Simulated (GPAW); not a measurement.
# CO in line between two Ru chains: one junction, four ways to compute it

The conductance of CO in line between two Ru chains at zero bias, for electrons of each energy, on one geometry (GPAW), by PBE and DZP basis; PBE and SZP basis; PBE and SZ basis; LDA and DZP basis. SZ, SZP and DZP are atomic-orbital bases of growing size. The atoms stand where they were built, without relaxation. Both spins are treated alike.

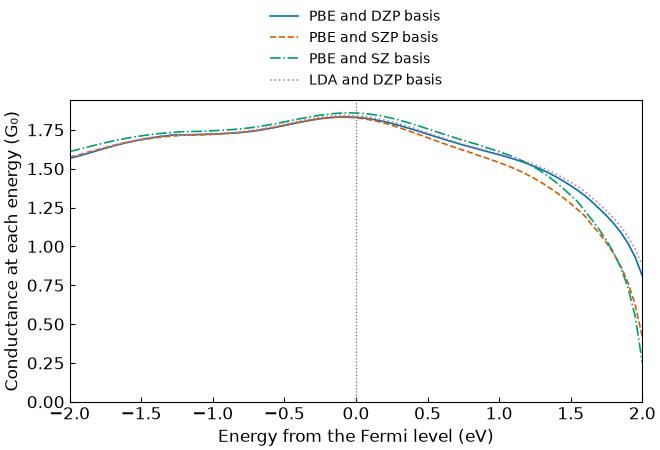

| run | conductance at the Fermi level (G₀ = 2e²/h) |
| --- | --- |
| PBE and DZP basis | 1.83 |
| PBE and SZP basis | 1.83 |
| PBE and SZ basis | 1.86 |
| LDA and DZP basis | 1.84 |

At the Fermi level the conductances lie within 2 % of each other. The largest difference from the first one anywhere in the window is 0.56 G₀.

Measured cost of this study's runs, whether or not they are used above (GPAW, transmission, Ru14CO, 16 atoms, k-mesh 1×1×3, transverse mesh 1×1), all on 1 thread of AMD EPYC 9R45 (Zen 5), shared host:

| level | basis | wall time |
| --- | --- | --- |
| PBE, LCAO | dzp | 3.7 min |
| PBE, LCAO | szp(dzp) | 2.8 min |
| PBE, LCAO | sz(dzp) | 2.2 min |
| LDA, LCAO | dzp | 3.8 min |
